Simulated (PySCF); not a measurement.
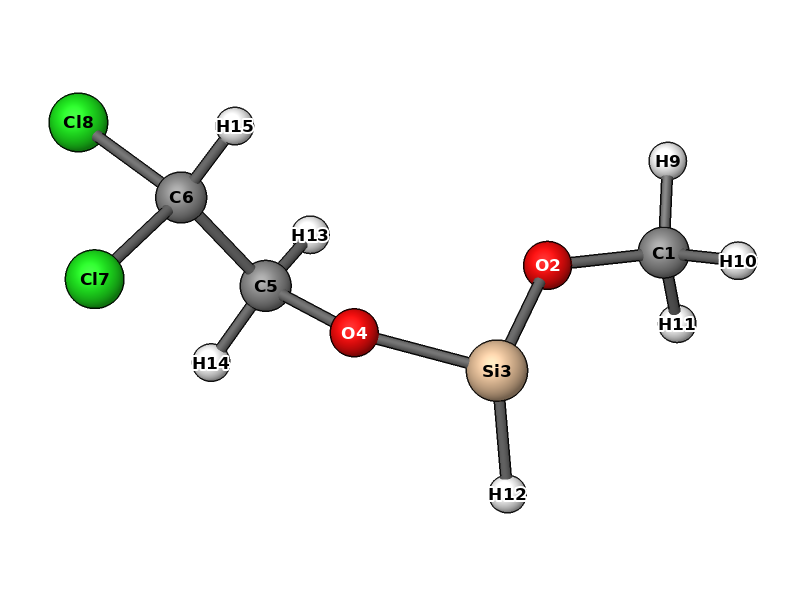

The questions are on Mulliken spin populations. State: neutral, doublet. The computed structure is the end point of a GFN2-xTB optimisation. No frequency run is at hand to confirm it as a minimum. Properties computed with UKS B3LYP, pcH-1 on C Cl H O Si, non-relativistic (PySCF 2.14.0).

Give the Mulliken spin populations atom by atom.

```
atom  value (e)
  C1      −0.01
  O2       0.07
 Si3       0.79
  O4       0.01
  C5       0.02
  C6       0.00
 Cl7       0.00
 Cl8       0.00
  H9       0.00
 H10       0.01
 H11       0.00
 H12       0.11
 H13       0.00
 H14       0.00
 H15       0.00
```

Mulliken values depend strongly on the basis set. The geometry is semi-empirical. Around Si such bond lengths and angles can be off by a tenth of an ångström or more and by several degrees, and values that hang on the shape move with them.

The PySCF run behind this (15 atoms in its input) took 3.1 min of wall time on one thread of Arm Neoverse V1, with a peak memory of 1 GiB. The host was shared, so the time is rough.
